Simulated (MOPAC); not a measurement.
## Geometry relaxation of GeH4S4 (part 1 of 2)

The run: geometry relaxation of GeH4S4 (Ge(SH)4). Method and program: PM7, closed shell, dispersion built in (MOPAC 23.2.5).

The atoms were displaced at random from an optimised geometry.

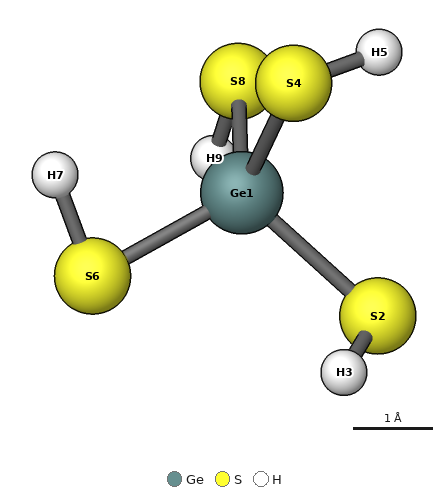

The input geometry (ball-and-stick view, seen at a tilt; atoms are numbered from 1 in the order of the input). Sticks mark near contacts.

Summary:

- outcome: converged
- heat of formation: −29.84 kcal/mol
- basis functions: 44
- largest force: 0.009 eV/Å
- HOMO: −9.41 eV
- LUMO: −2.51 eV
- dipole moment: 0.17 D
- hardware: 1 thread of Arm Neoverse N1, 98 GiB of memory available, shared host
- peak memory: 0.071 GiB

Notes:

MOPAC's energies along a path are heats of formation.

Input (run.mop):
```
pm7 cycles=300 gnorm=0.5 singlet aux(precision=6) t=10m threads=1
job GeH4S4

Ge    -0.116905 +1     0.034641 +1     0.025704 +1
S      0.022713 +1    -0.062913 +1     2.379984 +1
H      0.347698 +1     1.197648 +1     2.413732 +1
S      2.116422 +1    -0.074516 +1    -0.850031 +1
H      2.353827 +1    -1.220068 +1    -0.282301 +1
S     -1.043235 +1     1.967796 +1    -0.614572 +1
H     -0.633631 +1     1.593063 +1    -1.911524 +1
S     -1.053581 +1    -1.861877 +1    -0.693641 +1
H     -2.162603 +1    -1.572297 +1    -0.063040 +1
```

Run as:
```bash
mopac run.mop
```

What the program printed:
```
MOPAC v23.2.5
PM7 CALCULATION RESULTS

 *  PM7        - The PM7 Hamiltonian to be used
 *  SINGLET    - SPIN STATE DEFINED AS A SINGLET
 *  THREADS=1  - MULTI-THREADING NOT USED
 *  CYCLES=    - DO A MAXIMUM OF 300 STEPS
 *  GNORM      - EXIT WHEN GRADIENT NORM DROPS BELOW 0.500
 *  AUX        - OUTPUT AUXILIARY INFORMATION
pm7 cycles=300 gnorm=0.5 singlet aux(precision=6) t=10m threads=1
 job GeH4S4

   ATOM   CHEMICAL          X               Y               Z
  NUMBER   SYMBOL      (ANGSTROMS)     (ANGSTROMS)     (ANGSTROMS)

     1      Ge         -0.11690500  *   0.03464100  *   0.02570400  *
     2       S          0.02271300  *  -0.06291300  *   2.37998400  *
     3       H          0.34769800  *   1.19764800  *   2.41373200  *
     4       S          2.11642200  *  -0.07451600  *  -0.85003100  *
     5       H          2.35382700  *  -1.22006800  *  -0.28230100  *
     6       S         -1.04323500  *   1.96779600  *  -0.61457200  *
     7       H         -0.63363100  *   1.59306300  *  -1.91152400  *
     8       S         -1.05358100  *  -1.86187700  *  -0.69364100  *
     9       H         -2.16260300  *  -1.57229700  *  -0.06304000  *

          CARTESIAN COORDINATES

    NO.       ATOM           X           Y           Z

     1        Ge         -0.1169      0.0346      0.0257
     2         S          0.0227     -0.0629      2.3800
     3         H          0.3477      1.1976      2.4137
     4         S          2.1164     -0.0745     -0.8500
     5         H          2.3538     -1.2201     -0.2823
     6         S         -1.0432      1.9678     -0.6146
     7         H         -0.6336      1.5931     -1.9115
     8         S         -1.0536     -1.8619     -0.6936
     9         H         -2.1626     -1.5723     -0.0630

           Empirical Formula: H4 Ge S4  =     9 atoms

      MOLECULAR POINT GROUP   :   C1

 SINGLET STATE CALCULATION

      RHF CALCULATION, NO. OF DOUBLY OCCUPIED LEVELS = 16

          Geometry optimization using EF

          DIAGONAL MATRIX USED AS START HESSIAN
```

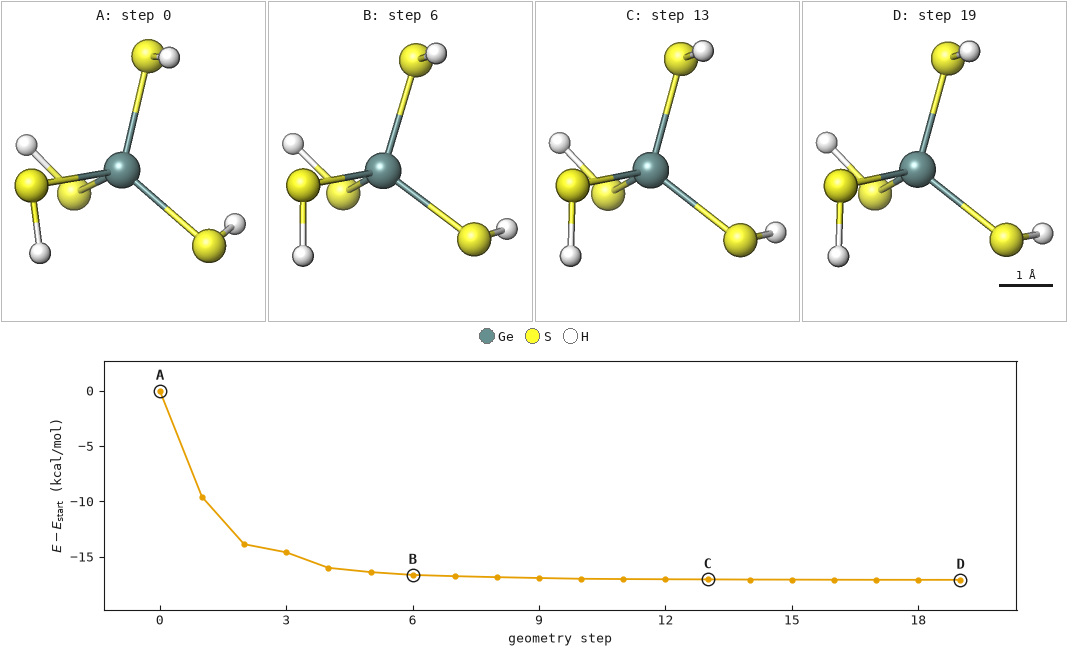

Frames of the relaxation (ball-and-stick view, seen at an oblique angle) above the curves, on which the letters mark them (steps are counted from 0).

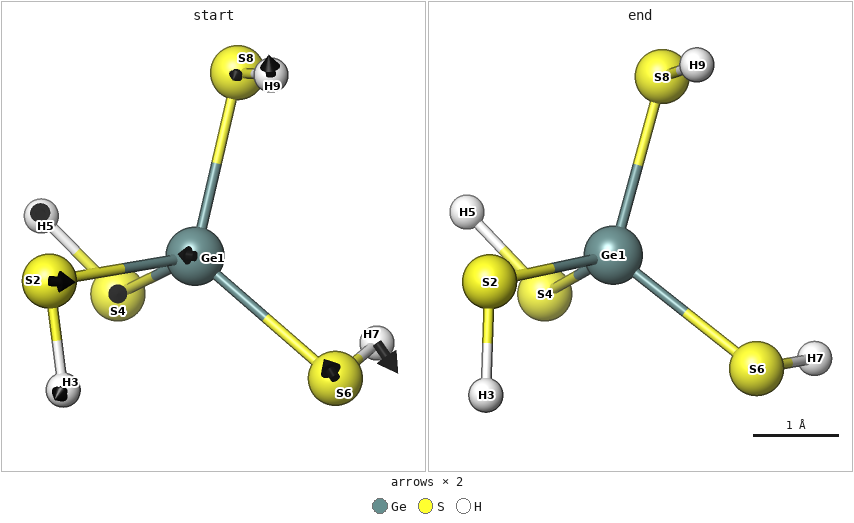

Before (left) and after (right) the relaxation, at one scale (ball-and-stick view, seen at an oblique angle). The black arrows give the displacements, magnified 2 times. H7 moves most after the best rigid fit: 0.22 Å. Largest moves by element: H 0.22 Å, S 0.16 Å, Ge 0.12 Å. Among the contacts that change: Ge1–S4 2.401 → 2.193 Å, Ge1–S2 2.360 → 2.194 Å, S6–H7 1.411 → 1.345 Å, S2–H3 1.302 → 1.345 Å. Among the angles that change: Ge1–S6–H7 85.0° → 101.5°, Ge1–S2–H3 90.0° → 101.5°, Ge1–S8–H9 90.7° → 101.1°. The energy falls by 17.1 kcal/mol in 19 geometry steps. The largest force component goes from 2 to 0.0089 eV/Å. (Atoms are counted from 1 in the order of the input.)

```
 CYCLE:     1 TIME:   0.016 TIME LEFT: 10.00M  GRAD.:   111.239 HEAT: -12.75750
 CYCLE:     2 TIME:   0.012 TIME LEFT: 10.00M  GRAD.:    74.418 HEAT: -22.33927
 CYCLE:     3 TIME:   0.016 TIME LEFT: 10.00M  GRAD.:    42.758 HEAT: -26.61812
 CYCLE:     4 TIME:   0.012 TIME LEFT: 10.00M  GRAD.:    40.082 HEAT: -27.35344
 CYCLE:     5 TIME:   0.008 TIME LEFT: 10.00M  GRAD.:    13.096 HEAT: -28.75417
 CYCLE:     6 TIME:   0.008 TIME LEFT: 10.00M  GRAD.:     9.961 HEAT: -29.14077
 CYCLE:     7 TIME:   0.012 TIME LEFT: 10.00M  GRAD.:     8.504 HEAT: -29.39694
 CYCLE:     8 TIME:   0.008 TIME LEFT: 10.00M  GRAD.:     6.141 HEAT: -29.50949
 CYCLE:     9 TIME:   0.008 TIME LEFT: 10.00M  GRAD.:     5.202 HEAT: -29.59900
 CYCLE:    10 TIME:   0.008 TIME LEFT: 10.00M  GRAD.:     4.736 HEAT: -29.67458
 CYCLE:    11 TIME:   0.012 TIME LEFT: 10.00M  GRAD.:     4.423 HEAT: -29.74430
 CYCLE:    12 TIME:   0.008 TIME LEFT: 10.00M  GRAD.:     2.758 HEAT: -29.77017
 CYCLE:    13 TIME:   0.008 TIME LEFT: 10.00M  GRAD.:     2.958 HEAT: -29.78844
 CYCLE:    14 TIME:   0.008 TIME LEFT: 10.00M  GRAD.:     2.668 HEAT: -29.80067
 CYCLE:    15 TIME:   0.008 TIME LEFT: 10.00M  GRAD.:     2.377 HEAT: -29.81526
 CYCLE:    16 TIME:   0.008 TIME LEFT: 10.00M  GRAD.:     1.434 HEAT: -29.82170
 CYCLE:    17 TIME:   0.008 TIME LEFT: 10.00M  GRAD.:     1.706 HEAT: -29.83096
 CYCLE:    18 TIME:   0.012 TIME LEFT: 10.00M  GRAD.:     1.188 HEAT: -29.83656
 CYCLE:    19 TIME:   0.008 TIME LEFT: 10.00M  GRAD.:     0.596 HEAT: -29.83906
 CYCLE:    20 TIME:   0.008 TIME LEFT: 10.00M  GRAD.:     0.402 HEAT: -29.83965

     GRADIENT =  0.40218 IS LESS THAN CUTOFF =  0.50000

 -------------------------------------------------------------------------------
 pm7 cycles=300 gnorm=0.5 singlet aux(precision=6) t=10m threads=1
 job GeH4S4

     GEOMETRY OPTIMISED USING EIGENVECTOR FOLLOWING (EF).
     SCF FIELD WAS ACHIEVED

                              PM7 CALCULATION

          FINAL HEAT OF FORMATION =        -29.83965 KCAL/MOL =    -124.84910 KJ/MOL

          COSMO AREA              =        167.62 SQUARE ANGSTROMS
          COSMO VOLUME            =        173.44 CUBIC ANGSTROMS

          GRADIENT NORM           =          0.40218          =       0.13406 PER ATOM
          IONIZATION POTENTIAL    =          9.409573 EV
          HOMO LUMO ENERGIES (EV) =         -9.410 -2.511
          NO. OF FILLED LEVELS    =         16
          MOLECULAR WEIGHT        =        204.8616         POINT GROUP:  C2

          MOLECULAR DIMENSIONS (Angstroms)

            Atom       Atom       Distance
            H     9    H     5     4.71613
            S     2    H     7     4.61954
            S     8    H     3     4.00518

          SCF CALCULATIONS        =         22

          WALL-CLOCK TIME         =      0.207 SECONDS
          COMPUTATION TIME        =      0.206 SECONDS

   ATOM   CHEMICAL          X               Y               Z
  NUMBER   SYMBOL      (ANGSTROMS)     (ANGSTROMS)     (ANGSTROMS)

     1      Ge         -0.02082237  *  -0.00180526  *   0.04657710  *
     2       S         -0.02901041  *  -0.03083775  *   2.23999757  *
     3       H          0.36800846  *   1.22235775  *   2.52590331  *
     4       S          2.00700295  *  -0.03091911  *  -0.78913176  *
     5       H          2.42687514  *  -1.25850436  *  -0.43292416  *
     6       S         -0.99361374  *   1.85344761  *  -0.60905117  *
     7       H         -0.71166836  *   1.85378622  *  -1.92458801  *
     8       S         -1.07331693  *  -1.79541891  *  -0.65064300  *
     9       H         -2.25305155  *  -1.66667900  *  -0.01626096  *

                             CARTESIAN COORDINATES

   1   Ge       -0.020822372    -0.001805264     0.046577101
   2    S       -0.029010413    -0.030837752     2.239997565
   3    H        0.368008457     1.222357752     2.525903311
   4    S        2.007002954    -0.030919115    -0.789131763
   5    H        2.426875138    -1.258504360    -0.432924164
   6    S       -0.993613742     1.853447608    -0.609051165
   7    H       -0.711668360     1.853786217    -1.924588012
   8    S       -1.073316935    -1.795418905    -0.650643004
   9    H       -2.253051545    -1.666679005    -0.016260958

           Empirical Formula: H4 Ge S4  =     9 atoms

      MOLECULAR POINT GROUP   :   C2

                  EIGENVALUES
 -27.42794 -26.46009 -26.45390 -26.44407 -16.78663 -14.18514 -14.14918 -13.45701
 -12.34670 -11.68072 -10.65484 -10.61317  -9.82117  -9.51892  -9.50698  -9.40957
  -2.51139  -2.49499  -2.42341  -1.06026  -1.03735  -0.99520  -0.98435  -0.81206
  -0.57624  -0.52201  -0.51313  -0.47729  -0.42534  -0.40433  -0.39280  -0.38867
  -0.38171  -0.36686  -0.36123  -0.34947  -0.28761  -0.27793  -0.25536   0.30034
   2.80382   2.82062   2.83076   2.83680

              NET ATOMIC CHARGES AND DIPOLE CONTRIBUTIONS

  ATOM NO.   TYPE          CHARGE      No. of ELECS.   s-Pop       p-Pop       d-Pop
    1         Ge           0.274077        3.7259     1.07723     2.64869
    2          S          -0.268317        6.2683     1.89778     4.27846     0.09208
    3          H           0.199069        0.8009     0.80093
    4          S          -0.266238        6.2662     1.89764     4.27705     0.09155
    5          H           0.199577        0.8004     0.80042
    6          S          -0.270191        6.2702     1.89779     4.28055     0.09185
    7          H           0.199861        0.8001     0.80014
    8          S          -0.267246        6.2672     1.89789     4.27768     0.09168
    9          H           0.199408        0.8006     0.80059
 DIPOLE           X         Y         Z       TOTAL
 POINT-CHG.    -0.052     0.122    -0.054     0.143
 HYBRID        -0.010     0.027    -0.009     0.030
 SUM           -0.062     0.149    -0.063     0.173

          ATOMIC ORBITAL ELECTRON POPULATIONS

     Atom    s        px        py        pz      x^2-y^2     xz        z^2       yz        xy
    1 Ge   1.07723   0.89173   0.87443   0.88254
    2  S   1.89778   1.87157   1.27099   1.13590   0.03451   0.00300   0.02729   0.00900   0.01829
    3  H   0.80093
    4  S   1.89764   1.21739   1.30236   1.75730   0.03608   0.00901   0.01448   0.01510   0.01688
    5  H   0.80042
    6  S   1.89779   1.72641   1.37095   1.18318   0.00600   0.01125   0.06197   0.00261   0.01002
    7  H   0.80014
    8  S   1.89789   1.22830   1.39169   1.65769   0.03243   0.03783   0.00591   0.00794   0.00757
    9  H   0.80059

 *                    *
 * JOB ENDED NORMALLY *
 *                    *

 TOTAL JOB TIME:             0.21 SECONDS

 == MOPAC DONE ==
```

Trajectory as extended XYZ (Å, eV, eV/Å), 20 frames, from step=0 to step=19:
```
9
Properties=species:S:1:pos:R:3:forces:R:3 step=0 energy=-0.55322
Ge   -0.1169    0.0346    0.0257    1.1883  -0.2614   0.6025
S     0.0227   -0.0629    2.3800   -0.3303  -0.7141  -1.9876
H     0.3477    1.1976    2.4137    0.2965   0.9936   0.3835
S     2.1164   -0.0745   -0.8500   -1.9986   0.9995   0.3443
H     2.3538   -1.2201   -0.2823    0.3753  -0.9330   0.3910
S    -1.0432    1.9678   -0.6146    0.9957  -1.6687  -0.9396
H    -0.6336    1.5931   -1.9115   -0.5523   0.7833   0.8321
S    -1.0536   -1.8619   -0.6936    1.0207   0.9569   0.0363
H    -2.1626   -1.5723   -0.0630   -0.9953  -0.1560   0.3375
9
Properties=species:S:1:pos:R:3:forces:R:3 step=1 energy=-0.96872
Ge   -0.0990    0.0321    0.0891    1.0421  -0.0947  -0.6115
S     0.0190   -0.0895    2.2573    0.1556   0.8362  -0.1425
H     0.3552    1.2330    2.4424   -0.1245  -0.6219   0.1475
S     2.0685   -0.0486   -0.8361   -1.2083  -0.4790   0.8826
H     2.3596   -1.2561   -0.2585    0.0473   0.4847  -0.3057
S    -1.0213    1.9200   -0.6472    0.0376  -0.5399   1.3164
H    -0.6455    1.6235   -1.8501    0.1859   0.1176  -1.4474
S    -1.0471   -1.8145   -0.6730    0.4321   0.4945   0.0387
H    -2.1847   -1.5744   -0.0345   -0.5677  -0.1974   0.1220
9
Properties=species:S:1:pos:R:3:forces:R:3 step=2 energy=-1.15427
Ge   -0.0782    0.0274    0.0646    0.8292  -0.0390  -0.4603
S     0.0184   -0.0691    2.2093    0.0918   0.4316   0.5223
H     0.3555    1.2286    2.4554   -0.0675  -0.3465   0.0871
S     2.0271   -0.0534   -0.7967   -0.5813  -0.1488   0.3670
H     2.3624   -1.2545   -0.2681    0.0644   0.1757  -0.1374
S    -1.0160    1.8841   -0.6046    0.3184  -0.3726  -0.7439
H    -0.6478    1.6364   -1.9091   -0.3346   0.4594   0.4048
S    -1.0385   -1.7875   -0.6628   -0.1828   0.0563   0.0304
H    -2.2031   -1.5815   -0.0200   -0.1377  -0.2161  -0.0700
```
